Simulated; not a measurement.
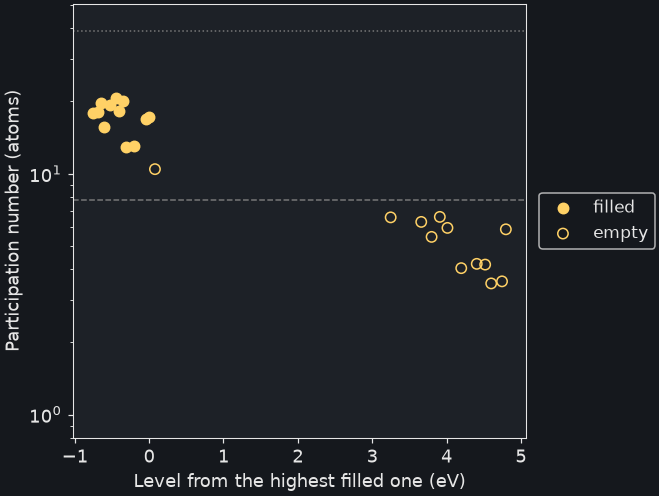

What does the plot show?

Levels near the gap of a 39-atom cell against the number of atoms over which each spreads (dotted: all atoms; dashed: a fifth of them). Host SrTiO₃ with Ca on a site of Ti and a vacancy of Ti. System: Sr₈CaTi₆O₂₄ (defect cell), 39 atoms in the cell. DFT, r2SCAN, PAW, plane waves, one k point, (0.25, 0.25, 0.25), 500 eV cutoff, Fermi-Dirac smearing of 0.01 eV.

11 of the 24 levels shown spread over less than a fifth of the cell; the most localised are 3.80 eV (empty, over about 5 atoms, mostly Ti), 4.20 eV (empty, over about 4 atoms, mostly Ti), 4.41 eV (empty, over about 4 atoms, mostly Ti), 4.52 eV (empty, over about 4 atoms, mostly Ti), 4.60 eV (empty, over about 4 atoms, mostly Ti) and 4.75 eV (empty, over about 4 atoms, mostly Ti). The lowest empty level lies 0.08 eV above the highest filled one.

One k point in a finite cell, so levels carry errors of tenths of an eV.

Run time: the r2SCAN single point behind this (39 atoms in its input) took 27 s of wall time on 4 threads of AMD EPYC 7R13. Launch command: `dft run in.yaml --threads 4 --pin off --max-ram 61750MiB --runs-dir r --events-out ev --progress --plain`. The host was shared, so the time is rough. The program was a development build.
